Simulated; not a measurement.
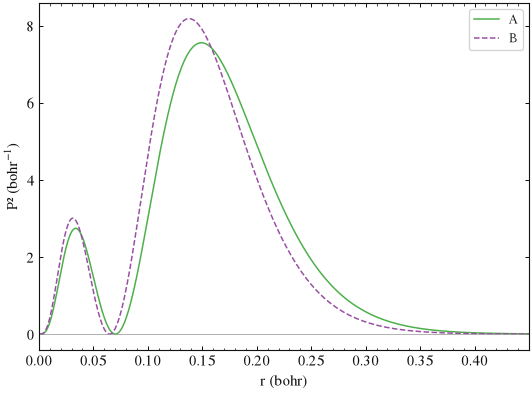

Two nuclei with the same 39 electrons, [Kr] 4d3 (4d3/2: 3), were computed: Ac⁵⁰⁺; Am⁵⁶⁺. Computed with the in-house radial solver: Dirac Kohn-Sham, LDA (Slater exchange, Perdew-Wang correlation), spin-unpolarised, spherical densities, finite nucleus.

The plot shows P² of the 3p3/2 orbital in both runs (large components where relativistic).

Which curve belongs to which run?

Answer. A is Ac⁵⁰⁺ (⟨r⟩ = 0.161 bohr, eigenvalue −6307 eV); B is Am⁵⁶⁺ (⟨r⟩ = 0.148 bohr, eigenvalue −7584 eV). The larger nuclear charge pulls the orbital in.

Cost: of two timed runs behind this, the shorter needed 0.14 s of wall time and the longer 0.15 s, on one thread of Arm Neoverse N1. The hosts were shared with other jobs.
